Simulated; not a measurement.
# FeAgCl3: what a guessed cell relaxes into, part 2 of 2

The task: take a trial cell of FeAgCl3 to zero force and stress.

DFT PBE, scalar-relativistic, plane waves, PAW.

## Step 4: Relaxation on the finer mesh

The end of the coarse run is made exact in the group found at a tolerance of 0.06 Å and reduced to its primitive cell.

input.yaml

```yaml
crystal:
  lattice:
    - [5.0347889749, 0.0, 0.0]
    - [0.0, 5.0347889749, 0.0]
    - [0.0, 0.0, 5.0347889749]
  atoms:
    - { symbol: Fe, position: [0.0, 0.0, 0.0], spin: 3.75 }
    - { symbol: Ag, position: [0.5, 0.5, 0.5] }
    - { symbol: Cl, position: [0.0, 0.5, 0.5] }
    - { symbol: Cl, position: [0.5, 0.0, 0.5] }
    - { symbol: Cl, position: [0.5, 0.5, 0.0] }
basis:
  ecutwfc: 420
kpoints:
  mp_grid: { grid: [8, 8, 8] }
hamiltonian:
  xc: pbe
scf:
  occupations: { method: gaussian, width: 0.1 }
output:
  forces: true
  stress: true
  eigenvalues: true
  populations: true
  write_density: true
  write_potential: true
  elf: true
  volumetric_format: npy
magnetization:
  spin_polarized: true
relax:
  adjacent_minimum: "off"
  f_tol: 0.01
  max_steps: 80
  cell: { stress_tol: 0.05 }
```

Command:

```console
> dft run input.yaml --threads 1 --pin off --max-ram 2048MiB --backend cpu --events-out ev --progress --plain --runs-dir out
```

Log, shortened:

```text
Warning: RAYON_NUM_THREADS=1 ignored (pool sized by the plan → 1); use --threads N
[...]
Pseudopotentials: kind: paw
Pseudopotential: Fe, paw, valence charge 16, recommended cutoff 420 eV (normal), Fe.paw
Pseudopotential: Ag, paw, valence charge 19, recommended cutoff 420 eV (normal), Ag.paw
Pseudopotential: Cl, paw, valence charge 7, recommended cutoff 420 eV (normal), Cl.paw
Functional definition: PBE
[...]
Crystal: 5 atoms, lattice volume = 127.627 Å³
Basis set: ecut = 420 eV, 2517 PW (Γ), exchange–correlation on 72×72×72 points (8 copies of the dense FFT grid, shifted against one another)
Bands: 36, of which v1, the nominal top of the filled ones, is band 28 counted from 1 (27 counted from 0)
Symmetry: 48 space group operations
Space group: Pm-3m (ITA 221), of the structure as read, at distance tolerance 5.0e-5 Å
[...]
  F+E_penalty+E_count = -15308.37146417 eV   max|allowed force component| = 6.574e-30 eV/Å   (the final SCF, on the basis selected at the relaxed cell)
  cell:  # Å, volume = 127.5081 Å³
    - [5.033219904334897, 8.024708101613482e-36, 8.024708101613482e-36]
    - [1.6049416203226965e-35, 5.033219904334897, -2.0061770254033706e-36]
    - [1.6049416203226965e-35, -2.0061770254033706e-36, 5.033219904334897]
  atoms:
    - { symbol: Fe, position: [7.969259626986519e-38, -3.9846298134932594e-38, -3.362031405134938e-38] }
    - { symbol: Ag, position: [0.5, 0.5, 0.5] }
    - { symbol: Cl, position: [7.969259626986453e-38, 0.5, 0.5] }
    - { symbol: Cl, position: [0.5, -8.71637771701659e-39, 0.5] }
    - { symbol: Cl, position: [0.5, 0.5, 2.863952678448268e-38] }
--- Löwdin populations: 5 sites ---
  site symbol       q [e]    m [muB]
     0     Fe     15.0386     3.5209
     1     Ag     18.2037    -0.0029
     2     Cl      7.5118    -0.0010
     3     Cl      7.5118    -0.0010
     4     Cl      7.5118    -0.0010
  spilling = 0.003971 (of n_electrons = 56.000000)
```

Wall time 75 s (1 thread of Arm Neoverse V2, shared host); peak memory 0.53 GiB.

Step by step:

| step | E - E(step 1) (eV/cell) | largest force component (eV/Å) | pressure (GPa) | volume (Å³) |
| --- | --- | --- | --- | --- |
| 1 | 0.0000 | 0.0000 | -0.05 | 127.63 |
| 2 | 0.0000 | 0.0000 | -0.02 | 127.51 |
| 3 | 0.0000 | 0.0000 | -0.02 | 127.51 |

Step 1 is the start. Step 3 repeats the geometry before it on a plane-wave basis chosen anew for that cell, so its energy need not be comparable with the rows above.

|  | before | after | change |
| --- | --- | --- | --- |
| a (Å) | 5.035 | 5.033 | 0.0 % |
| b (Å) | 5.035 | 5.033 | 0.0 % |
| c (Å) | 5.035 | 5.033 | 0.0 % |
| volume (Å³/atom) | 25.53 | 25.50 | -0.1 % |
| shortest distance (Å) | 2.517 | 2.517 | 0.0 % |
| space group (0.01 Å) | Pm-3m | Pm-3m | same |

Forces and stress were held to the start's 48 operations: a distortion of lower symmetry was not tested.

By site:

| atom | moment in the atom's sphere (μB) | Löwdin electrons |
| --- | --- | --- |
| Fe1 | 3.44 | 15.04 |
| Ag2 | 0.00 | 18.20 |
| Cl3 | 0.00 | 7.51 |
| Cl4 | 0.00 | 7.51 |
| Cl5 | 0.00 | 7.51 |

The Löwdin counts miss 0.22 of the 56 electrons, which the atomic orbitals do not span, so they are no charges.

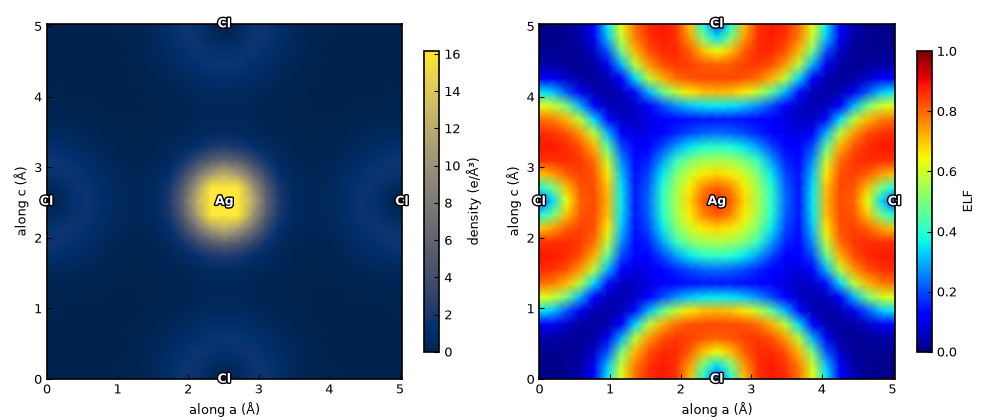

Density (left) and ELF (right) in a lattice plane of the grid's cell (edges 5.03 and 5.03 Å, at 0.500 of the third edge), which holds Ag and Cl. Only atoms in the plane are labelled; the density scale stops at 16.16 e/Å³. Both are smooth fields of the valence electrons: close to the nuclei they are not physical.

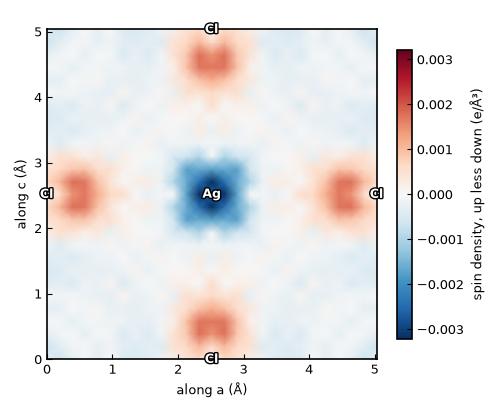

Spin density in a lattice plane of the grid's cell (edges 5.03 and 5.03 Å, at 0.500 of the third edge), which holds Ag and Cl.

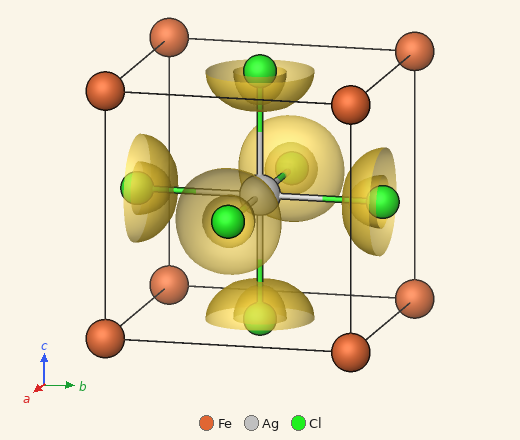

Surface of ELF = 0.83, drawn in one cell.

The highest ELF values outside the cores: 0.89 beside Cl, off the lines to its neighbours, 0.8 Å from Cl; 0.89 in the shell around Cl, 0.8 Å from Cl.

## Step 5: Variant: xc rpbe, pseudopotentials.kind nc, pseudopotentials.accuracy standard

input.yaml

```yaml
crystal:
  lattice:
    - [5.0332199043, 0.0, 0.0]
    - [0.0, 5.0332199043, 0.0]
    - [0.0, 0.0, 5.0332199043]
  atoms:
    - { symbol: Fe, position: [0.0, 0.0, 0.0], spin: 3.75 }
    - { symbol: Ag, position: [0.5, 0.5, 0.5] }
    - { symbol: Cl, position: [0.0, 0.5, 0.5] }
    - { symbol: Cl, position: [0.5, 0.0, 0.5] }
    - { symbol: Cl, position: [0.5, 0.5, 0.0] }
basis:
  ecutwfc: 420
kpoints:
  mp_grid: { grid: [8, 8, 8] }
hamiltonian:
  xc: rpbe
  pseudopotentials: { kind: nc, accuracy: standard }
scf:
  occupations: { method: gaussian, width: 0.1 }
output:
  forces: true
  eigenvalues: true
  stress: true
magnetization:
  spin_polarized: true
```

Command:

```console
> dft run input.yaml --threads 1 --pin off --max-ram 2048MiB --backend cpu --events-out ev --progress --plain --runs-dir out
```

Log, shortened:

```text
Warning: basis.ecutwfc = 420 eV is below the records' recommended 1224.512381 eV, and the density's cutoff is lower with it unless basis.ecutrho_ratio is high enough to keep the records' density cutoff: compare with a run at a higher cutoff
Warning: RAYON_NUM_THREADS=1 ignored (pool sized by the plan → 1); use --threads N
[...]
Pseudopotentials: kind: nc
Pseudopotential: Fe, nc, valence charge 16, recommended cutoff 1224.512381 eV (normal), Fe.nc.paw (PseudoDojo's, or run here from an input of PseudoDojo's; its table is named by hamiltonian.pseudopotentials.accuracy)
Pseudopotential: Ag, nc, valence charge 19, recommended cutoff 1115.666836 eV (normal), Ag.nc.paw (PseudoDojo's, or run here from an input of PseudoDojo's; its table is named by hamiltonian.pseudopotentials.accuracy)
Pseudopotential: Cl, nc, valence charge 7, recommended cutoff 789.130201 eV (normal), Cl.nc.paw (PseudoDojo's, or run here from an input of PseudoDojo's; its table is named by hamiltonian.pseudopotentials.accuracy)
Functional definition: RPBE
[...]
Magnetization: 5.1067 μB (30.5534 up, 25.4466 down)
Absolute magnetization: 5.1092 μB (∫|ρ↑−ρ↓|)
Spin contamination: 0.0268 ħ² per cell (⟨S²⟩ above its minimum at these occupations)
Per-site moments (μB) at R_I (Å): [(4.619072624666575, 1.4680973692826247), (0.019941553472191474, 1.038101605261875), (0.07581456586016014, 1.038101605261875), (0.07581456586016014, 1.038101605261875), (0.0758145658601601, 1.038101605261875)]
Free energy (F): -8854.120363 eV
[...]
E sigma→0 (E₀):  -8854.105740 eV
Entropy (-TS):   -0.029247 eV (-5.849 meV/atom)
Fermi energy:    4.985563 eV
[...]
--- Forces (eV/Å), atoms counted from 1 ---
  atom   1  Fe    -0.00000000     0.00000000     0.00000000
  atom   2  Ag     0.00000000     0.00000000     0.00000000
  atom   3  Cl     0.00000000     0.00000000    -0.00000000
  atom   4  Cl    -0.00000000     0.00000000     0.00000000
  atom   5  Cl    -0.00000000    -0.00000000     0.00000000
[...]
--- Stress (GPa, compression-positive) ---
        2.730970       0.000000       0.000000
        0.000000       2.730970       0.000000
        0.000000       0.000000       2.730970
  P = ⅓ Tr σ = 2.7310 GPa (27.310 kbar)
--- Band table (eV; the first three rows and the last of 70) ---
[...]
```

It took 36 s on 1 thread of Arm Neoverse V2, shared host; peak memory 0.46 GiB.

| run | ending | energy change | pressure (GPa) | gap (eV) | abs. moment (μB) | force (eV/Å) | cycles | time |
| --- | --- | --- | --- | --- | --- | --- | --- | --- |
| step 4 | converged | - | 0.0 | 0.00 | 3.54 | 0.00 | - | 75 s |
| variant | converged | not comparable | 2.7 | 0.00 | 5.11 | 0.00 | 26 | 36 s |

After a change of functional and potentials the difference of the totals has no physical meaning; the pressure goes from 0.0 to 2.7 GPa and the absolute moment goes from 3.54 to 5.11 μB. The cutoff is far under what these potentials recommend, so these values carry a basis error that can be large.

## Step 6: Outcome

What follows sums up all 2 parts. Changes of volume or cell count from the first structure of part 1.

| quantity | value |
| --- | --- |
| symmetry at the end (tolerance 0.05 Å) | space group Pm-3m (No. 221) |
| conventional cell | a = 5.033 Å, b = 5.033 Å, c = 5.033 Å, α = 90.00°, β = 90.00°, γ = 90.00° |
| volume | 25.50 Å³/atom |
| energy over the elements (uncorrected; H, N, O, F and Cl as molecules) | +0.20 eV/atom |
| gap on the mesh | none (metal) |
| total moment | 3.52 μB/cell |

The space group Pm-3m (No. 221) is kept, and the volume per atom grows by 19.6 % from the first guess. The formation energy is positive, so the separate elements lie lower. No finished test with a distortion of lower symmetry is shown, so the end may be a saddle point. With one magnetic atom in the cell only ferromagnetic order fits, and no U was applied, so an antiferromagnetic state was not tested. Without a U such compounds often come out metallic though many are antiferromagnetic insulators. Other magnetic orders were not searched.
